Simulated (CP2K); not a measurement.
**C2H8AlFO (SMILES C[O+]([AlH3-])CF), step by step**

We compute energy and gradient (GFN1-xTB), then energy and gradient, then energy and forces, then energy and gradient, then energy and forces, then energy and forces of C2H8AlFO. 

Program for the calculation: CP2K 2026.2.

1 further run of the same task is left out (set aside as unsound or not needed).

### Step 1. Starting point

C2H8AlFO has 13 atoms, charge 0, and is taken as a singlet. As SMILES, `C[O+]([AlH3-])CF`. One bond was lengthened or shortened from a relaxed shape.

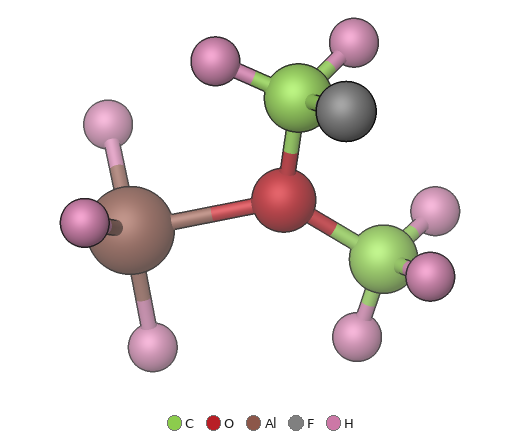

Viewed from a chosen angle; carbon green, oxygen red, aluminium brown, fluorine grey, hydrogen pink.

### Step 2. Energy and forces at GFN1-xTB (run 1)

The input, qs.inp:

```
&FORCE_EVAL
    METHOD Quickstep
    &DFT
        CHARGE 0
        MULTIPLICITY 1
        &QS
            METHOD XTB
            EPS_DEFAULT 1.0E-10
            &XTB
                GFN_TYPE TBLITE
                &TBLITE
                    METHOD GFN1
                &END
                CHECK_ATOMIC_CHARGES F
            &END
        &END
        &POISSON
            PERIODIC NONE
            POISSON_SOLVER ANALYTIC
        &END
        &SCF
            SCF_GUESS ATOMIC
            EPS_SCF 1.0E-06
            MAX_SCF 150
            ADDED_MOS 4
            &DIAGONALIZATION
                ALGORITHM STANDARD
            &END
            &MIXING
                METHOD DIRECT_P_MIXING
                ALPHA 0.4
            &END
        &END
        &PRINT
            &MOMENTS
                PERIODIC F
                REFERENCE COM
                MAX_MOMENT 1
            &END
            &MO ON
                ENERGIES T
                OCCUPATION_NUMBERS T
                NDIGITS 6
                &EACH
                    QS_SCF 0
                &END
                ADD_LAST NUMERIC
            &END
            &HIRSHFELD OFF
            &END
        &END
    &END
    &SUBSYS
        &CELL
            ABC [angstrom] 20.5 20.1 19.4
            PERIODIC NONE
        &END
        &COORD
            UNIT bohr
            C     -2.1782193     0.7349580     1.8062758
            O     -0.1784166     0.0418442     0.1554489
            Al     2.0511579    -2.7680652     0.0527989
            C      0.3599475     1.7574510    -1.7199720
            F     -1.6448819     1.9813457    -3.3139560
            H     -1.7189591     2.4883025     2.7962088
            H     -2.3526032    -0.8103845     3.1522144
            H     -3.9382913     0.9571331     0.7526779
            H      0.8154282    -4.1232067     2.3888973
            H      4.5690101    -1.1915233     0.4046282
            H      1.5075668    -3.7326815    -2.7041981
            H      1.9617927     1.0066817    -2.7989301
            H      0.7463776     3.6579863    -0.9725664
        &END
        &TOPOLOGY
            &CENTER_COORDINATES
            &END
        &END
    &END
    &PRINT
        &FORCES ON
        &END
    &END
&END

&GLOBAL
    PROJECT qs
    RUN_TYPE ENERGY_FORCE
    PRINT_LEVEL MEDIUM
&END
```

The run is started by

```bash
$ OMP_NUM_THREADS=1 cp2k.psmp qs.inp > qs.out
```

Output:

```text
CP2K| version string:                                       CP2K version 2026.2
[...]
 GLOBAL| Method name                                                        CP2K
[...]
 GLOBAL| Run type                                                   ENERGY_FORCE
[...]
                             - Atoms:                                         13
[...]
                             - Spherical basis functions:                     41
[...]
 Number of electrons:                                                         32
[...]
  *** SCF run converged in    12 steps ***
[...]
  Fermi energy:                                                -0.20675648622849
[...]
 TB_DIPOLE| Moment [Debye]         -1.37498823       3.20110850       1.35864177
 TB_DIPOLE| Derivative [a.u.]       0.00000000       0.00000000       0.00000000
[...]
 ENERGY| Total FORCE_EVAL ( QS ) energy [hartree]            -19.690968674462365
 FORCES| Atomic forces [hartree/bohr]
 FORCES|   Atom     x               y               z               |f|
 FORCES|      1 -5.30663209E-03  5.98270457E-04  4.29098259E-03   6.85060605E-03
 FORCES|      2 -5.21404026E-03  6.09794222E-03 -8.17500936E-04   8.06470228E-03
 FORCES|      3  7.11468330E-03 -9.66113550E-03  3.81015278E-04   1.20042255E-02
 FORCES|      4  2.68094768E-03  9.26505965E-03 -6.66789344E-03   1.17255965E-02
 FORCES|      5 -1.23669270E-03 -7.66517626E-04 -3.93757519E-04   1.50731652E-03
 FORCES|      6 -6.40787666E-06  1.13967790E-03  5.37621108E-04   1.26013619E-03
 FORCES|      7 -1.38142653E-03 -1.30412428E-04  1.64279587E-03   2.15037786E-03
 FORCES|      8 -6.62032752E-04  2.65690553E-04 -4.57813238E-04   8.47627156E-04
 FORCES|      9  5.45225159E-03 -1.33629848E-03 -3.97732331E-03   6.87981408E-03
 FORCES|     10 -2.41150540E-03 -6.08153037E-03  8.32204288E-04   6.59491728E-03
 FORCES|     11  1.54755433E-03 -9.39020178E-04  5.51241813E-03   5.80202008E-03
 FORCES|     12 -9.98707723E-05  9.35524129E-04 -1.52135350E-03   1.78876942E-03
 FORCES|     13 -4.76828507E-04  6.12749681E-04  6.38604678E-04   1.00530768E-03
[...]
```

It took 0.45 s on 1 thread of Arm Neoverse N1, shared host; peak memory 0.14 GiB.

### Step 3. Energy and forces at GFN1-xTB (run 2)

The input, mol.inp:

```
&FORCE_EVAL
  METHOD Quickstep
  &DFT
    &QS
      METHOD XTB
      EPS_DEFAULT 1.0E-10
      &XTB
        GFN_TYPE TBLITE
        &TBLITE
          METHOD GFN1
        &END TBLITE
        CHECK_ATOMIC_CHARGES F
      &END XTB
    &END QS
    &POISSON
      PERIODIC NONE
      POISSON_SOLVER ANALYTIC
    &END POISSON
    &SCF
      SCF_GUESS ATOMIC
      EPS_SCF 1.0E-06
      MAX_SCF 150
      ADDED_MOS 4
      &DIAGONALIZATION
        ALGORITHM STANDARD
      &END DIAGONALIZATION
      &MIXING
        METHOD DIRECT_P_MIXING
        ALPHA 0.4
      &END MIXING
    &END SCF
    ! extra output
    &PRINT
      &MOMENTS
        PERIODIC F
        REFERENCE COM
        MAX_MOMENT 1
      &END MOMENTS
      &MO ON
        ENERGIES T
        OCCUPATION_NUMBERS T
        NDIGITS 6
        &EACH
          QS_SCF 0
        &END EACH
        ADD_LAST NUMERIC
      &END MO
      &HIRSHFELD OFF
      &END HIRSHFELD
    &END PRINT
  &END DFT
  ! atoms, cell and kinds
  &SUBSYS
    ! vacuum box
    &CELL
      ABC 20.5 20.1 19.5
      PERIODIC NONE
    &END CELL
    &COORD
      UNIT bohr
      C     -2.0423045     0.9761418     2.4956120
      O     -0.0425018     0.2830281     0.8447851
      Al     2.1870726    -2.5268813     0.7421351
      C      0.4958622     1.9986348    -1.0306358
      F     -1.5089671     2.2225296    -2.6246198
      H     -1.5830444     2.7294864     3.4855450
      H     -2.2166884    -0.5692006     3.8415505
      H     -3.8023765     1.1983169     1.4420141
      H      0.9513429    -3.8820228     3.0782335
      H      4.7049248    -0.9503395     1.0939643
      H      1.5075668    -3.7326815    -2.7041981
      H      2.0977075     1.2478655    -2.1095939
      H      0.8822923     3.8991702    -0.2832303
    &END COORD
    &TOPOLOGY
      &CENTER_COORDINATES
      &END CENTER_COORDINATES
    &END TOPOLOGY
  &END SUBSYS
  ! extra output
  &PRINT
    &FORCES ON
    &END FORCES
  &END PRINT
&END FORCE_EVAL

&GLOBAL
  PROJECT_NAME mol
  RUN_TYPE ENERGY_FORCE
  PRINT_LEVEL MEDIUM
&END GLOBAL
```

The run is started by

```bash
$ OMP_NUM_THREADS=1 cp2k.psmp -i mol.inp > mol.out 2>&1
```

Output:

```text
CP2K| version string:                                       CP2K version 2026.2
[...]
 GLOBAL| Method name                                                        CP2K
[...]
 GLOBAL| Run type                                                   ENERGY_FORCE
[...]
                             - Atoms:                                         13
[...]
                             - Spherical basis functions:                     41
[...]
 Number of electrons:                                                         32
[...]
  *** SCF run converged in    11 steps ***
[...]
  Fermi energy:                                                -0.22404584048978
[...]
 TB_DIPOLE| Moment [Debye]         -1.23844868       3.48899753       2.08850881
 TB_DIPOLE| Derivative [a.u.]       0.00000000       0.00000000       0.00000000
[...]
 ENERGY| Total FORCE_EVAL ( QS ) energy [hartree]            -19.670723471009090
 FORCES| Atomic forces [hartree/bohr]
 FORCES|   Atom     x               y               z               |f|
 FORCES|      1 -5.80674734E-03  5.83240172E-04  4.33127012E-03   7.26762579E-03
 FORCES|      2 -3.85715971E-03  4.39049656E-03 -6.64112956E-04   5.88176734E-03
 FORCES|      3  1.14687832E-03 -1.79431649E-02 -2.54030112E-02   3.11221059E-02
 FORCES|      4  2.25796696E-03  9.95882792E-03 -7.95633782E-03   1.29452686E-02
 FORCES|      5 -8.31855968E-04 -7.73713743E-04  1.39251241E-04   1.14455590E-03
 FORCES|      6  5.53993622E-05  1.04761817E-03  4.86929074E-04   1.15657808E-03
 FORCES|      7 -1.47605802E-03 -1.22039459E-04  1.74450521E-03   2.28843601E-03
 FORCES|      8 -6.18879953E-04  2.43393917E-04 -4.74338046E-04   8.16853461E-04
 FORCES|      9  3.92929000E-03 -3.03690874E-03 -6.09526328E-03   7.86221146E-03
 FORCES|     10 -2.28265669E-03 -6.57180003E-03 -2.43336430E-03   7.37023331E-03
 FORCES|     11  8.14398922E-03  1.13369533E-02  3.74343969E-02   3.99522858E-02
 FORCES|     12 -1.48697825E-04  2.93158320E-04 -1.82754353E-03   1.85687054E-03
 FORCES|     13 -5.11468351E-04  5.93938475E-04  7.17618675E-04   1.06270379E-03
[...]
```

Run time: 0.44 s. Hardware: 1 thread of Arm Neoverse N1, shared host; peak memory 0.14 GiB.

### Step 4. Energy and gradient at GFN1-xTB (run 3)

The input, mol.inp:

```
&FORCE_EVAL
   METHOD QUICKSTEP
   &DFT
      &QS
         METHOD XTB
         EPS_DEFAULT 1.0E-10
         &XTB
            GFN_TYPE TBLITE
            &TBLITE
               METHOD GFN1
            &END TBLITE
            CHECK_ATOMIC_CHARGES F
         &END XTB
      &END QS
      &POISSON
         PERIODIC NONE
         POISSON_SOLVER ANALYTIC
      &END POISSON
      # SCF settings
      &SCF
         SCF_GUESS ATOMIC
         EPS_SCF 1.0E-06
         MAX_SCF 150
         ADDED_MOS 4
         &DIAGONALIZATION
            ALGORITHM STANDARD
         &END DIAGONALIZATION
         &MIXING
            METHOD DIRECT_P_MIXING
            ALPHA 0.4
         &END MIXING
      &END SCF
      &PRINT
         &MOMENTS
            PERIODIC F
            REFERENCE COM
            MAX_MOMENT 1
         &END MOMENTS
         &MO ON
            ENERGIES T
            OCCUPATION_NUMBERS T
            NDIGITS 6
            &EACH
               QS_SCF 0
            &END EACH
            ADD_LAST NUMERIC
         &END MO
         &HIRSHFELD OFF
         &END HIRSHFELD
      &END PRINT
   &END DFT
   &SUBSYS
      # box in angstrom
      &CELL
         ABC 20.5 20.2 19.8
         PERIODIC NONE
      &END CELL
      &COORD
         UNIT bohr
         C     -1.9064237     1.2172652     3.1847724
         O      0.0933789     0.5241514     1.5339455
         Al     2.3229534    -2.2857579     1.4312956
         C      0.6317430     2.2397582    -0.3414754
         F     -1.3730863     2.4636530    -1.9354594
         H     -1.4471636     2.9706098     4.1747055
         H     -2.0808077    -0.3280772     4.5307110
         H     -3.6664958     1.4394403     2.1311745
         H      1.0872237    -3.6408994     3.7673939
         H      4.8408056    -0.7092161     1.7831248
         H      1.5075668    -3.7326815    -2.7041981
         H      2.2335882     1.4889889    -1.4204334
         H      1.0181731     4.1402936     0.4059302
      &END COORD
      &TOPOLOGY
         &CENTER_COORDINATES
         &END CENTER_COORDINATES
      &END TOPOLOGY
   &END SUBSYS
   # extra output
   &PRINT
      &FORCES ON
      &END FORCES
   &END PRINT
&END FORCE_EVAL

&GLOBAL
   PROJECT_NAME mol
   RUN_TYPE ENERGY_FORCE
   PRINT_LEVEL MEDIUM
&END GLOBAL
```

The run is started by

```bash
$ OMP_NUM_THREADS=1 cp2k.psmp -i mol.inp -o mol.out
```

Output:

```text
CP2K| version string:                                       CP2K version 2026.2
[...]
 GLOBAL| Method name                                                        CP2K
[...]
 GLOBAL| Run type                                                   ENERGY_FORCE
[...]
                             - Atoms:                                         13
[...]
                             - Spherical basis functions:                     41
[...]
 Number of electrons:                                                         32
[...]
  *** SCF run converged in    12 steps ***
[...]
  Fermi energy:                                                -0.25813653295645
[...]
 TB_DIPOLE| Moment [Debye]         -1.12709618       3.78955001       2.78898210
 TB_DIPOLE| Derivative [a.u.]       0.00000000       0.00000000       0.00000000
[...]
 ENERGY| Total FORCE_EVAL ( QS ) energy [hartree]            -19.639391233517333
 FORCES| Atomic forces [hartree/bohr]
 FORCES|   Atom     x               y               z               |f|
 FORCES|      1 -6.36307103E-03  7.52105526E-04  4.51015780E-03   7.83555097E-03
 FORCES|      2 -2.73649790E-03  2.96521882E-03 -1.19062777E-04   4.03672136E-03
 FORCES|      3  1.00262602E-04 -1.70439017E-02 -2.55936660E-02   3.07496403E-02
 FORCES|      4  1.80481133E-03  1.06904680E-02 -9.07420417E-03   1.41380561E-02
 FORCES|      5 -3.96695859E-04 -8.56631594E-04  6.36107869E-04   1.13834024E-03
 FORCES|      6  9.22349822E-05  9.86361180E-04  4.45367461E-04   1.08617119E-03
 FORCES|      7 -1.51365787E-03 -1.43317779E-04  1.82565406E-03   2.37586045E-03
 FORCES|      8 -5.70384806E-04  2.35193693E-04 -5.02067499E-04   7.95441182E-04
 FORCES|      9  2.45077750E-03 -4.55123124E-03 -6.36117230E-03   8.19661693E-03
 FORCES|     10 -1.10971280E-03 -6.14130130E-03 -4.25088729E-03   7.55096596E-03
 FORCES|     11  8.92159275E-03  1.28778829E-02  3.99110032E-02   4.28756675E-02
 FORCES|     12 -1.51900549E-04 -3.31510967E-04 -2.20236452E-03   2.23234916E-03
 FORCES|     13 -5.27758341E-04  5.60664456E-04  7.75134089E-04   1.09256870E-03
[...]
```

It took 0.46 s on 1 thread of Arm Neoverse N1, shared host; peak memory 0.14 GiB.

### Step 5. Energy and gradient at GFN1-xTB (run 4)

The input, job.inp:

```
&FORCE_EVAL
   METHOD QS
   &DFT
      CHARGE 0
      MULTIPLICITY 1
      # Quickstep
      &QS
         METHOD XTB
         EPS_DEFAULT 1.0E-10
         &XTB
            GFN_TYPE TBLITE
            &TBLITE
               METHOD GFN1
            &END TBLITE
            CHECK_ATOMIC_CHARGES F
         &END XTB
      &END QS
      # cluster boundary conditions
      &POISSON
         PERIODIC NONE
         POISSON_SOLVER ANALYTIC
      &END POISSON
      # self-consistent field
      &SCF
         SCF_GUESS ATOMIC
         EPS_SCF 1.0E-06
         MAX_SCF 150
         ADDED_MOS 4
         &DIAGONALIZATION
            ALGORITHM STANDARD
         &END DIAGONALIZATION
         &MIXING
            METHOD DIRECT_P_MIXING
            ALPHA 0.4
         &END MIXING
      &END SCF
      # extra output
      &PRINT
         &MOMENTS
            PERIODIC F
            REFERENCE COM
            MAX_MOMENT 1
         &END MOMENTS
         &MO ON
            ENERGIES T
            OCCUPATION_NUMBERS T
            NDIGITS 6
            &EACH
               QS_SCF 0
            &END EACH
            ADD_LAST NUMERIC
         &END MO
         &HIRSHFELD OFF
         &END HIRSHFELD
      &END PRINT
   &END DFT
   # structure
   &SUBSYS
      # vacuum box
      &CELL
         ABC [angstrom] 20.5 20.3 20.2
         PERIODIC NONE
      &END CELL
      &COORD
         UNIT bohr
         C     -1.7705090     1.4584509     3.8741105
         O      0.2292937     0.7653372     2.2232836
         Al     2.4588682    -2.0445722     2.1206336
         C      0.7676578     2.4809440     0.3478627
         F     -1.2371716     2.7048387    -1.2461213
         H     -1.3112488     3.2117955     4.8640436
         H     -1.9448929    -0.0868915     5.2200491
         H     -3.5305810     1.6806260     2.8205126
         H      1.2231385    -3.3997137     4.4567320
         H      4.9767204    -0.4680304     2.4724629
         H      1.5075668    -3.7326815    -2.7041981
         H      2.3695030     1.7301747    -0.7310954
         H      1.1540879     4.3814793     1.0952683
      &END COORD
      &TOPOLOGY
         &CENTER_COORDINATES
         &END CENTER_COORDINATES
      &END TOPOLOGY
   &END SUBSYS
   &PRINT
      &FORCES ON
      &END FORCES
   &END PRINT
&END FORCE_EVAL
&GLOBAL
   PROJECT job
   RUN_TYPE ENERGY_FORCE
   PRINT_LEVEL MEDIUM
&END GLOBAL
```

The run is started by

```bash
$ OMP_NUM_THREADS=1 cp2k.psmp -i job.inp > job.out 2>&1
```

Output:

```text
CP2K| version string:                                       CP2K version 2026.2
[...]
 GLOBAL| Method name                                                        CP2K
[...]
 GLOBAL| Run type                                                   ENERGY_FORCE
[...]
                             - Atoms:                                         13
[...]
                             - Spherical basis functions:                     41
[...]
 Number of electrons:                                                         32
[...]
  *** SCF run converged in    12 steps ***
[...]
  Fermi energy:                                                -0.28728788691905
[...]
 TB_DIPOLE| Moment [Debye]         -1.03234880       4.09272394       3.45621771
 TB_DIPOLE| Derivative [a.u.]       0.00000000       0.00000000       0.00000000
[...]
 ENERGY| Total FORCE_EVAL ( QS ) energy [hartree]            -19.608437844291505
 FORCES| Atomic forces [hartree/bohr]
 FORCES|   Atom     x               y               z               |f|
 FORCES|      1 -6.89263846E-03  9.96964865E-04  4.75879998E-03   8.43496183E-03
 FORCES|      2 -1.94106096E-03  1.90156474E-03  3.70014271E-04   2.74236698E-03
 FORCES|      3  2.44984012E-06 -1.50027992E-02 -2.21627248E-02   2.67632278E-02
 FORCES|      4  1.39025971E-03  1.13521887E-02 -9.94336720E-03   1.51550507E-02
 FORCES|      5  3.99711721E-06 -9.84576550E-04  1.03529677E-03   1.42872193E-03
 FORCES|      6  1.12254229E-04  9.48167137E-04  4.10959327E-04   1.03947559E-03
 FORCES|      7 -1.52082379E-03 -1.80688348E-04  1.88597470E-03   2.42949662E-03
 FORCES|      8 -5.28381235E-04  2.35486661E-04 -5.31876451E-04   7.85832843E-04
 FORCES|      9  9.47797888E-04 -6.02729069E-03 -5.70907024E-03   8.35583850E-03
 FORCES|     10  6.30140141E-04 -5.22594974E-03 -5.34128479E-03   7.49912998E-03
 FORCES|     11  8.45490613E-03  1.21579639E-02  3.69280491E-02   3.97867105E-02
 FORCES|     12 -1.27742609E-04 -6.95290563E-04 -2.51137029E-03   2.60897066E-03
 FORCES|     13 -5.31158004E-04  5.24259127E-04  8.10599559E-04   1.10183851E-03
[...]
```

Run time: 0.44 s. Hardware: 1 thread of Arm Neoverse N1, shared host; peak memory 0.14 GiB.

(Continued in part 2 of 2.)
